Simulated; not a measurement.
# AlW2C: a trial structure relaxed, part 3 of 3

Where does this trial cell of AlW2C go when cell and atoms are let free?

DFT PBE, scalar-relativistic, plane waves, PAW.

## Step 5: Full relaxation

The end of the coarse run is made exact in the group found at a tolerance of 0.06 Å and reduced to its primitive cell.

The input, input.yaml:

```yaml
crystal:
  lattice:
    - [4.3592116441, 0.0, 0.0]
    - [-2.179605822, 3.7751880242, 0.0]
    - [0.0, 0.0, 3.7135027159]
  atoms:
    - { symbol: Al, position: [0.0, 0.0, 0.5] }
    - { symbol: W, position: [0.3333333333, 0.6666666667, 0.0] }
    - { symbol: W, position: [0.6666666667, 0.3333333333, 0.0] }
    - { symbol: C, position: [0.0, 0.0, 0.0] }
basis:
  ecutwfc: 420
kpoints:
  mp_grid: { grid: [12, 12, 12] }
hamiltonian:
  xc: pbe
scf:
  occupations: { method: gaussian, width: 0.1 }
output:
  forces: true
  stress: true
  eigenvalues: true
  write_density: true
  write_potential: true
  elf: true
  volumetric_format: npy
relax:
  adjacent_minimum: "off"
  f_tol: 0.01
  max_steps: 80
  cell: { stress_tol: 0.05 }
```

On the command line:

```console
$ dft run input.yaml --threads 1 --pin off --max-ram 2560MiB --backend cpu --events-out ev --progress --plain --runs-dir out
```

The log of the run:

```text
Warning: RAYON_NUM_THREADS=1 ignored (pool sized by the plan → 1); use --threads N
Engine: dft, x86_64-unknown-linux-gnu
Pseudopotentials: kind: paw
Pseudopotential: Al, paw, valence charge 3, recommended cutoff 420 eV (normal), Al.paw
Pseudopotential: W, paw, valence charge 14, recommended cutoff 420 eV (normal), W.paw
Pseudopotential: C, paw, valence charge 4, recommended cutoff 420 eV (normal), C.paw
Functional definition: PBE
  parameter kappa = 0.804
  parameter beta = 0.06672455060314922
  exchange = pbe_x(kappa = kappa, mu = beta*pi^2/3)
  correlation = pbe_c(beta = beta)
Crystal: 4 atoms, lattice volume = 61.113 Å³
Basis set: ecut = 420 eV, 1183 PW (Γ), exchange–correlation on 60×60×50 points (8 copies of the dense FFT grid, shifted against one another)
Bands: 22, of which v1, the nominal top of the filled ones, is band 18 counted from 1 (17 counted from 0)
Symmetry: 24 space group operations
Space group: P6/mmm (ITA 191), of the structure as read, at distance tolerance 3.9e-5 Å
k-points: 133 of 1728
Non-local potential: Al, projectors of the file, l = 0: 2, l = 1: 2, l = 2: 1
Non-local potential: W, projectors of the file, l = 0: 3, l = 1: 2, l = 2: 2, l = 3: 1
Non-local potential: C, projectors of the file, l = 0: 2, l = 1: 2, l = 2: 1
PAW form: soft (Blöchl's): semilocal exchange-correlation on the pseudo side does not see the compensation charge
PAW one-centre angular grid: Al, 110 points (default); XC on 64 Gauss nodes
PAW one-centre angular grid: W, 590 points (default); XC on 64 Gauss nodes
PAW one-centre angular grid: C, 110 points (default); XC on 64 Gauss nodes
Initial density: superposition of atomic densities (neutral atoms: chi_scale 0, normalization atom), corrected by the library's trained network
Initial wavefunctions: pseudopotential atomic-orbital guess
Functional: x = pbe(κ = 0.804, μ = 0.2195149727645171), c = pbe(β = 0.06672455060314922)
SCF iter   1: F=—  HF=-21553.056222 eV  |F-HF|=—  |Δ(HF+E_count)|=         —  Δρ=1.04e-2  dr2=5.44e-2  ethr=1.77e-3  ⟨swp⟩=5.0  Hψ=13284  notcnv=0
preconditioner: auto → Kerker (q_TF=auto, 2.486 Å⁻¹)  [metal: Δε(μ)=0.018 eV  Ē_g=5.965 eV  σ=0.100 eV  W_gap=0.10  n_scr=20 (ndim 8)  ℏωp=20.7 eV  f_vac=0.000  D(μ)=1.74/eV (n_scr^D=8)]
SCF iter   2: F=—  HF=-21553.043755 eV  |F-HF|=—  |Δ(HF+E_count)|=   1.25e-2  Δρ=5.19e-3  dr2=1.31e-2  ethr=1.55e-4  ⟨swp⟩=1.0  Hψ=3990  notcnv=0
SCF iter   3: F=—  HF=-21553.040428 eV  |F-HF|=—  |Δ(HF+E_count)|=   3.33e-3  Δρ=6.76e-4  dr2=2.78e-4  ethr=3.75e-5  ⟨swp⟩=2.9  Hψ=5237  notcnv=0
SCF iter   4: F=—  HF=-21553.040416 eV  |F-HF|=—  |Δ(HF+E_count)|=   1.20e-5  Δρ=1.48e-4  dr2=1.96e-5  ethr=7.95e-7  ⟨swp⟩=2.2  Hψ=3728  notcnv=0
SCF iter   5: F=—  HF=-21553.040163 eV  |F-HF|=—  |Δ(HF+E_count)|=   2.52e-4  Δρ=3.76e-5  dr2=1.41e-6  ethr=5.59e-8  ⟨swp⟩=2.0  Hψ=4040  notcnv=0
SCF iter   6: F=-21553.040163 eV  HF=-21553.040163 eV  |F-HF|=3.17e-8  |Δ(HF+E_count)|=   3.69e-7  Δρ=1.01e-5  dr2=5.25e-8  ethr=2.86e-10  ⟨swp⟩=8.3  Hψ=19437  notcnv=0
SCF 1 converged in 6 iterations: F = -21553.040163 eV  dr2 = 5.25e-8
relax step   1: F+E_penalty+E_count = -21553.04016298 eV  Δ(F+E_penalty+E_count) = +0.000e0 eV  max|allowed force component| = 9.252e-17 eV/Å  Δτ_max = 0.0000 Å  P = +0.184 GPa  Ω = 61.113 Å³  (6 SCF iters, dr2 threshold 1.00e-7 eV, accepted)
Crystal: 4 atoms, lattice volume = 61.440 Å³
Basis set: ecut = 420 eV, 1207 PW (Γ), exchange–correlation on 60×60×50 points (8 copies of the dense FFT grid, shifted against one another)
Initial density: handed on by an earlier stage of this run
Initial wavefunctions: those handed on with the density
iter 1 solved again at ethr=2.78e-6 eV; its pass at ethr=3.10e-3 eV (dr2=9.71e-4 eV) is discarded
SCF iter   1: F=—  HF=-21553.042096 eV  |F-HF|=—  |Δ(HF+E_count)|=         —  Δρ=1.06e-3  dr2=9.52e-4  ethr=2.78e-6  ⟨swp⟩=1.5  Hψ=16011  notcnv=0
preconditioner: auto → Kerker (q_TF=auto, 2.484 Å⁻¹)  [metal: Δε(μ)=0.015 eV  Ē_g=5.889 eV  σ=0.100 eV  W_gap=0.08  n_scr=20 (ndim 8)  ℏωp=20.6 eV  f_vac=0.000  D(μ)=1.87/eV (n_scr^D=8)]
SCF iter   2: F=—  HF=-21553.041909 eV  |F-HF|=—  |Δ(HF+E_count)|=   1.87e-4  Δρ=5.69e-4  dr2=3.01e-4  ethr=2.72e-6  ⟨swp⟩=1.0  Hψ=2955  notcnv=0
SCF iter   3: F=—  HF=-21553.041565 eV  |F-HF|=—  |Δ(HF+E_count)|=   3.45e-4  Δρ=7.87e-5  dr2=8.28e-6  ethr=8.59e-7  ⟨swp⟩=2.0  Hψ=4078  notcnv=0
SCF iter   4: F=—  HF=-21553.041562 eV  |F-HF|=—  |Δ(HF+E_count)|=   2.55e-6  Δρ=2.53e-5  dr2=4.61e-7  ethr=2.37e-8  ⟨swp⟩=2.0  Hψ=4076  notcnv=0
iter 5 did not close the SCF: its close was put off for the readings that it lacked (scf_convergence_deferred on its scf_iter line)
SCF iter   5: F=-21553.041562 eV  HF=-21553.041562 eV  |F-HF|=3.90e-9  |Δ(HF+E_count)|=   1.24e-7  Δρ=4.67e-6  dr2=1.15e-8  ethr=1.32e-9  ⟨swp⟩=2.1  Hψ=4089  notcnv=0
SCF iter   6: F=-21553.041562 eV  HF=-21553.041562 eV  |F-HF|=1.06e-10  |Δ(HF+E_count)|=   1.65e-9  Δρ=9.75e-7  dr2=4.78e-10  ethr=3.28e-11  ⟨swp⟩=5.5  Hψ=16918  notcnv=0
SCF 2 converged in 6 iterations: F = -21553.041562 eV  dr2 = 4.78e-10
relax step   2: F+E_penalty+E_count = -21553.04156189 eV  Δ(F+E_penalty+E_count) = -1.399e-3 eV  max|allowed force component| = 1.480e-16 eV/Å  Δτ_max = 0.0000 Å  P = -1.009 GPa  Ω = 61.440 Å³  energy of the carried Pulay correction = -2.178e-4 eV  (6 SCF iters, dr2 threshold 4.00e-7 eV, accepted)
Crystal: 4 atoms, lattice volume = 61.018 Å³
iter 1 solved again at ethr=6.99e-6 eV; its pass at ethr=3.10e-3 eV (dr2=2.45e-3 eV) is discarded
SCF iter   1: F=—  HF=-21553.043689 eV  |F-HF|=—  |Δ(HF+E_count)|=         —  Δρ=1.50e-3  dr2=2.34e-3  ethr=6.99e-6  ⟨swp⟩=2.3  Hψ=15709  notcnv=0
preconditioner: auto → Kerker (q_TF=auto, 2.487 Å⁻¹)  [metal: Δε(μ)=0.018 eV  Ē_g=5.928 eV  σ=0.100 eV  W_gap=0.10  n_scr=20 (ndim 8)  ℏωp=20.7 eV  f_vac=0.000  D(μ)=1.86/eV (n_scr^D=8)]
SCF iter   2: F=—  HF=-21553.043280 eV  |F-HF|=—  |Δ(HF+E_count)|=   4.09e-4  Δρ=6.08e-4  dr2=4.26e-4  ethr=6.69e-6  ⟨swp⟩=2.0  Hψ=3432  notcnv=0
SCF iter   3: F=—  HF=-21553.043171 eV  |F-HF|=—  |Δ(HF+E_count)|=   1.09e-4  Δρ=1.18e-4  dr2=1.27e-5  ethr=1.22e-6  ⟨swp⟩=2.0  Hψ=3786  notcnv=0
SCF iter   4: F=—  HF=-21553.042932 eV  |F-HF|=—  |Δ(HF+E_count)|=   2.39e-4  Δρ=3.52e-5  dr2=7.42e-7  ethr=3.64e-8  ⟨swp⟩=2.0  Hψ=4104  notcnv=0
iter 5 did not close the SCF: its close was put off for the readings that it lacked (scf_convergence_deferred on its scf_iter line)
SCF iter   5: F=-21553.042932 eV  HF=-21553.042932 eV  |F-HF|=1.97e-8  |Δ(HF+E_count)|=   1.26e-7  Δρ=6.05e-6  dr2=3.24e-8  ethr=2.12e-9  ⟨swp⟩=2.0  Hψ=4054  notcnv=0
SCF iter   6: F=-21553.042932 eV  HF=-21553.042932 eV  |F-HF|=7.28e-12  |Δ(HF+E_count)|=   4.77e-9  Δρ=1.00e-6  dr2=5.33e-10  ethr=9.25e-11  ⟨swp⟩=5.9  Hψ=16891  notcnv=0
SCF 3 converged in 6 iterations: F = -21553.042932 eV  dr2 = 5.33e-10
relax step   3: F+E_penalty+E_count = -21553.04293233 eV  Δ(F+E_penalty+E_count) = -1.370e-3 eV  max|allowed force component| = 1.434e-16 eV/Å  Δτ_max = 0.0000 Å  P = +0.233 GPa  Ω = 61.018 Å³  energy of the carried Pulay correction = +1.421e-4 eV  (6 SCF iters, dr2 threshold 4.00e-7 eV, accepted)
Crystal: 4 atoms, lattice volume = 61.100 Å³
iter 1 solved again at ethr=4.80e-7 eV; its pass at ethr=3.10e-3 eV (dr2=1.68e-4 eV) is discarded
SCF iter   1: F=—  HF=-21553.043237 eV  |F-HF|=—  |Δ(HF+E_count)|=         —  Δρ=4.05e-4  dr2=1.63e-4  ethr=4.80e-7  ⟨swp⟩=2.7  Hψ=15758  notcnv=0
preconditioner: auto → Kerker (q_TF=auto, 2.486 Å⁻¹)  [metal: Δε(μ)=0.010 eV  Ē_g=5.914 eV  σ=0.100 eV  W_gap=0.06  n_scr=20 (ndim 8)  ℏωp=20.7 eV  f_vac=0.000  D(μ)=1.84/eV (n_scr^D=8)]
SCF iter   2: F=—  HF=-21553.042972 eV  |F-HF|=—  |Δ(HF+E_count)|=   2.65e-4  Δρ=1.71e-4  dr2=3.06e-5  ethr=4.67e-7  ⟨swp⟩=2.0  Hψ=3482  notcnv=0
SCF iter   3: F=—  HF=-21553.042964 eV  |F-HF|=—  |Δ(HF+E_count)|=   7.79e-6  Δρ=2.87e-5  dr2=6.66e-7  ethr=8.74e-8  ⟨swp⟩=2.0  Hψ=3714  notcnv=0
iter 4 did not close the SCF: its close was put off for the readings that it lacked (scf_convergence_deferred on its scf_iter line)
SCF iter   4: F=-21553.042964 eV  HF=-21553.042964 eV  |F-HF|=1.36e-8  |Δ(HF+E_count)|=   1.96e-7  Δρ=6.98e-6  dr2=3.03e-8  ethr=1.90e-9  ⟨swp⟩=2.0  Hψ=3893  notcnv=0
iter 5 did not close the SCF: its close was put off for the readings that it lacked (scf_convergence_deferred on its scf_iter line)
SCF iter   5: F=-21553.042964 eV  HF=-21553.042964 eV  |F-HF|=4.47e-10  |Δ(HF+E_count)|=   8.49e-9  Δρ=1.26e-6  dr2=1.08e-9  ethr=8.64e-11  ⟨swp⟩=2.0  Hψ=4049  notcnv=0
SCF iter   6: F=-21553.042964 eV  HF=-21553.042964 eV  |F-HF|=1.46e-11  |Δ(HF+E_count)|=  1.93e-10  Δρ=2.62e-7  dr2=3.15e-11  ethr=3.09e-12  ⟨swp⟩=5.1  Hψ=15091  notcnv=0
SCF 4 converged in 6 iterations: F = -21553.042964 eV  dr2 = 3.15e-11
relax step   4: F+E_penalty+E_count = -21553.04296397 eV  Δ(F+E_penalty+E_count) = -3.164e-5 eV  max|allowed force component| = 1.249e-16 eV/Å  Δτ_max = 0.0000 Å  P = +0.004 GPa  Ω = 61.100 Å³  energy of the carried Pulay correction = +6.785e-5 eV  (6 SCF iters, dr2 threshold 4.00e-7 eV, accepted)
Initial wavefunctions: pseudopotential atomic-orbital guess (no wavefunctions were taken with the density)
iter 1 solved again at ethr=2.22e-8 eV; its pass at ethr=3.10e-3 eV (dr2=7.78e-6 eV) is discarded
SCF iter   1: F=—  HF=-21553.043132 eV  |F-HF|=—  |Δ(HF+E_count)|=         —  Δρ=1.96e-5  dr2=4.91e-8  ethr=2.22e-8  ⟨swp⟩=3.3  Hψ=22130  notcnv=0
preconditioner: auto → Kerker (q_TF=auto, 2.486 Å⁻¹)  [metal: Δε(μ)=0.011 eV  Ē_g=5.915 eV  σ=0.100 eV  W_gap=0.06  n_scr=20 (ndim 8)  ℏωp=20.7 eV  f_vac=0.000  D(μ)=1.85/eV (n_scr^D=8)]
SCF iter   2: F=—  HF=-21553.042894 eV  |F-HF|=—  |Δ(HF+E_count)|=   2.38e-4  Δρ=1.09e-5  dr2=1.28e-8  ethr=1.40e-10  ⟨swp⟩=3.1  Hψ=5258  notcnv=0
SCF iter   3: F=—  HF=-21553.042894 eV  |F-HF|=—  |Δ(HF+E_count)|=   1.95e-8  Δρ=5.47e-6  dr2=2.88e-9  ethr=3.65e-11  ⟨swp⟩=1.7  Hψ=3304  notcnv=0
iter 4 did not close the SCF: its close was put off for the readings that it lacked (scf_convergence_deferred on its scf_iter line)
SCF iter   4: F=-21553.042894 eV  HF=-21553.042894 eV  |F-HF|=2.55e-11  |Δ(HF+E_count)|=   6.78e-9  Δρ=2.80e-7  dr2=1.87e-11  ethr=8.22e-12  ⟨swp⟩=2.0  Hψ=4006  notcnv=0
iter 5 did not close the SCF: its close was put off for the readings that it lacked (scf_convergence_deferred on its scf_iter line)
SCF iter   5: F=-21553.042894 eV  HF=-21553.042894 eV  |F-HF|=3.64e-12  |Δ(HF+E_count)|=  3.64e-12  Δρ=6.61e-8  dr2=2.82e-12  ethr=1.00e-12  ⟨swp⟩=1.0  Hψ=2926  notcnv=0
iter 6 did not close the SCF: its close was put off for the readings that it lacked (scf_convergence_deferred on its scf_iter line)
SCF iter   6: F=-21553.042894 eV  HF=-21553.042894 eV  |F-HF|=3.64e-12  |Δ(HF+E_count)|=  1.09e-11  Δρ=2.73e-8  dr2=5.06e-13  ethr=1.00e-12  ⟨swp⟩=1.0  Hψ=2926  notcnv=0
iter 7 did not close the SCF: its close was put off for the readings that it lacked (scf_convergence_deferred on its scf_iter line)
SCF iter   7: F=-21553.042894 eV  HF=-21553.042894 eV  |F-HF|=1.46e-11  |Δ(HF+E_count)|=  3.64e-12  Δρ=9.29e-9  dr2=3.45e-14  ethr=1.00e-12  ⟨swp⟩=1.0  Hψ=2926  notcnv=0
SCF iter   8: F=-21553.042894 eV  HF=-21553.042894 eV  |F-HF|=7.28e-12  |Δ(HF+E_count)|=  1.46e-11  Δρ=3.70e-9  dr2=6.81e-15  ethr=1.00e-12  ⟨swp⟩=3.0  Hψ=8475  notcnv=0
SCF 5 converged in 8 iterations: F = -21553.042894 eV  dr2 = 6.81e-15
relax step   5: F+E_penalty+E_count = -21553.04289378 eV  Δ(F+E_penalty+E_count) = +7.019e-5 eV  max|allowed force component| = 6.939e-17 eV/Å  Δτ_max = 0.0000 Å  P = +0.002 GPa  Ω = 61.100 Å³  stress off target by 5.54e-3 GPa  SCF on the basis re-selected at this cell (its energy is not comparable with the rows above)  (8 SCF iters)
basis re-selected at this cell: Δ(F+E_penalty+E_count) = +7.019e-5 eV, ΔP = -0.002 GPa vs the last step (what re-selecting the basis moved, of the pressure what is left beyond the Pulay correction that the steps carried, after the strain that the cell walked since its last selection, with what the two solves' SCF thresholds leave and, on support functions, any second-order correction that the steps lacked; it is no measure of the basis error at this ecutwfc). This SCF's stress stands 5.54e-3 GPa from its target on what of the cell is left free (relax.cell.stress_tol is 5.00e-2 GPa) and its largest allowed force component is 6.94e-17 eV/Å (relax.f_tol is 1.00e-2 eV/Å): within both
SCF converged after 8 iterations
Free energy (F): -21553.042894 eV
Harris-Foulkes:  -21553.042894 eV  (|F-HF|=7.28e-12)
Internal energy: -21553.033658 eV  (E = F + TS)
E sigma→0 (E₀):  -21553.038276 eV
Entropy (-TS):   -0.009236 eV (-2.309 meV/atom)
Fermi energy:    14.578891 eV
--- Per-component energies (eV) ---
  E_band       = -317.811803
  E_kinetic    = 1012.322938
  E_local      = -2197.347333  (includes V_loc(G=0)·N_el)
  E_nonlocal   = 41.640660
  E_hartree    = 824.925016
  E_xc         = -619.152913
  E_vxc        = -562.806262  (∫ρ·V_xc dr)
  E_paw        = -17692.553034  (= ΣΔE_a)
  E_vpaw       = -261.471701  (= ΣTr[D̂ρ^β])
  E_aug_tail   = -0.000137  (compensation charges beyond the density's cutoff)
  E_ewald      = -2922.868856
  E_smearing   = -0.009236  (= −TS)
  E_closure    = 0.000000  (closes the sum)
  Σ components = -21553.042894   (vs F -21553.042894, Δ=0.00e0)
--- Forces (eV/Å), atoms counted from 1 ---
  atom   1  Al    -0.00000000     0.00000000     0.00000000
  atom   2  W      0.00000000     0.00000000     0.00000000
  atom   3  W      0.00000000    -0.00000000    -0.00000000
  atom   4  C      0.00000000     0.00000000     0.00000000
  max |Σ_I F_I| component: 5.55e-17 eV/Å
--- Stress (GPa, compression-positive) ---
        0.005540      -0.000000      -0.000000
       -0.000000       0.005540       0.000000
       -0.000000       0.000000      -0.003598
  P = ⅓ Tr σ = 0.0025 GPa (0.025 kbar)
--- Band table (eV; the first three rows and the last of 133) ---
  k-point 0: bands = ["-59.1722", "-58.9360", "-23.8832", "-23.8832", "-23.6592", "-23.3482", "-22.7095", "-22.7095", "1.3687", "9.2545", "9.2545", "9.7087", "10.3006", "13.4834", "13.4834", "13.5306", "14.1832", "14.1832", "14.6374", "16.2915", "16.2915", "19.4220"]
  k-point 1: bands = ["-59.1722", "-58.9359", "-23.8829", "-23.8829", "-23.6621", "-23.3502", "-22.7094", "-22.7094", "1.4141", "9.2815", "9.2815", "9.3526", "10.6375", "13.3303", "13.3303", "13.5485", "14.2470", "14.2470", "14.7649", "16.0974", "16.0974", "19.6389"]
  k-point 2: bands = ["-59.1720", "-58.9358", "-23.8822", "-23.8822", "-23.6698", "-23.3558", "-22.7089", "-22.7089", "1.5439", "8.7630", "9.3588", "9.3588", "11.2160", "13.0070", "13.0070", "13.5930", "14.3456", "14.3456", "15.1395", "15.6278", "15.6278", "19.6600"]
  k-point 132: bands = ["-59.0543", "-59.0543", "-24.0395", "-23.5410", "-23.5410", "-23.3031", "-23.3031", "-22.5286", "2.8742", "6.9287", "10.0592", "10.0592", "11.3421", "11.3421", "12.6282", "12.9310", "12.9310", "13.4656", "16.4990", "16.4990", "17.7205", "17.7205"]
--- Relaxed structure (4 steps of the walk, 4 accepted, 1 SCFs on fresh bases) ---
  F+E_penalty+E_count = -21553.04289378 eV   max|allowed force component| = 6.939e-17 eV/Å   (the final SCF, on the basis selected at the relaxed cell)
  cell:  # Å, volume = 61.1002 Å³
    - [4.370164799297919, -2.8940070926510823e-11, -5.683821236744993e-34]
    - [-2.185082399623897, 3.7846737349309905, 1.9189730717905069e-34]
    - [-4.841904298937552e-34, -6.05238037367194e-35, 3.6941663544091745]
  atoms:
    - { symbol: Al, position: [-6.633712453793731e-35, 1.2753867701034516e-35, 0.5000000000000001] }
    - { symbol: W, position: [0.33333333333333337, 0.6666666666666666, 5.345529420184391e-51] }
    - { symbol: W, position: [0.6666666666666667, 0.3333333333333333, -2.1382117680737565e-50] }
    - { symbol: C, position: [-4.451111361042396e-35, 6.376933850736851e-35, 4.118046071574423e-84] }
```

It took 57 s on 1 thread of Intel Xeon Platinum 8259CL at 2.50GHz (Skylake/Cascade Lake), shared host; peak memory 0.51 GiB.

Relaxation path:

| step | energy from step 1 (eV/cell) | largest force component (eV/Å) | pressure (GPa) | volume (Å³) |
| --- | --- | --- | --- | --- |
| 1 | 0.0000 | 0.0000 | 0.18 | 61.11 |
| 2 | -0.0014 | 0.0000 | -1.01 | 61.44 |
| 3 | -0.0028 | 0.0000 | 0.23 | 61.02 |
| 4 | -0.0028 | 0.0000 | 0.00 | 61.10 |
| 5 | -0.0027 | 0.0000 | 0.00 | 61.10 |

Step 1 is the start. Step 5 repeats the geometry before it on a plane-wave basis chosen anew for that cell, so its energy need not be comparable with the rows above.

|  | before | after | change |
| --- | --- | --- | --- |
| a (Å) | 4.359 | 4.370 | +0.3 % |
| b (Å) | 4.359 | 4.370 | +0.3 % |
| c (Å) | 3.714 | 3.694 | -0.5 % |
| volume (Å³/atom) | 15.28 | 15.28 | 0.0 % |
| shortest distance (Å) | 1.857 | 1.847 | -0.5 % |
| space group (0.01 Å) | P6/mmm | P6/mmm | same |

Forces and stress were held to the start's 24 operations: a distortion of lower symmetry was not tested.

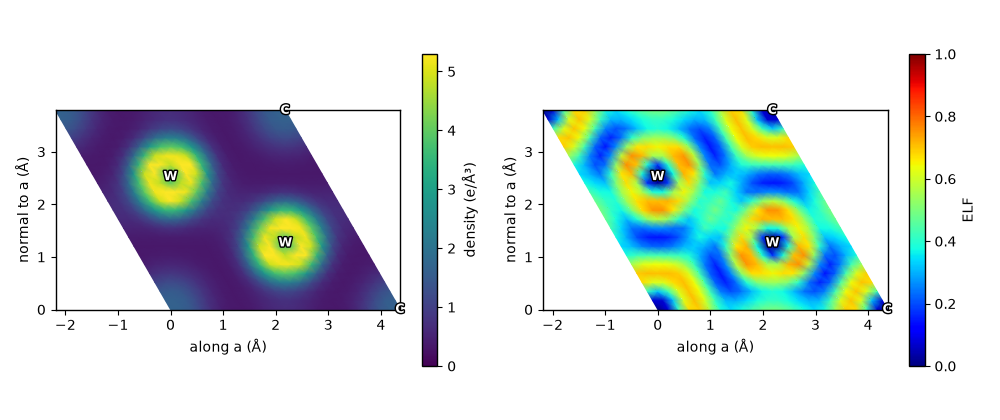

Density (left) and ELF (right) in a lattice plane of the grid's cell (edges 4.37 and 4.37 Å, at 0.000 of the third edge), which holds W and C. Only atoms in the plane are labelled. Both are smooth fields of the valence electrons: close to the nuclei they are not physical.

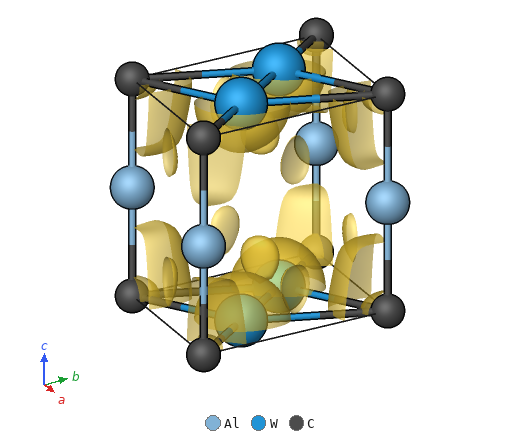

Surface of ELF = 0.53, drawn in one cell.

Outside the cores ELF peaks at 0.90 on the C–Al line, 0.8 Å from C; 0.59 between the atoms, 1.5 Å from W.

## Step 6: Outcome

The summary covers parts 1 to 3. Changes of volume or cell count from the first structure of part 1.

| quantity | value |
| --- | --- |
| symmetry at the end (tolerance 0.05 Å) | space group P6/mmm (No. 191) |
| conventional cell | a = 4.370 Å, b = 4.370 Å, c = 3.694 Å, α = 90.00°, β = 90.00°, γ = 120.00° |
| volume | 15.28 Å³/atom |
| energy over the elements | +1.26 eV/atom |
| gap on the mesh | none (metal) |

What this shows: The symmetry goes from space group P6mm (No. 183) to space group P6/mmm (No. 191), and the volume per atom shrinks by 16.3 % from the first guess. With a positive formation energy it can't be a ground state. No finished test with a distortion of lower symmetry is shown, so the end may be a saddle point. The runs treat W without spin-orbit coupling.
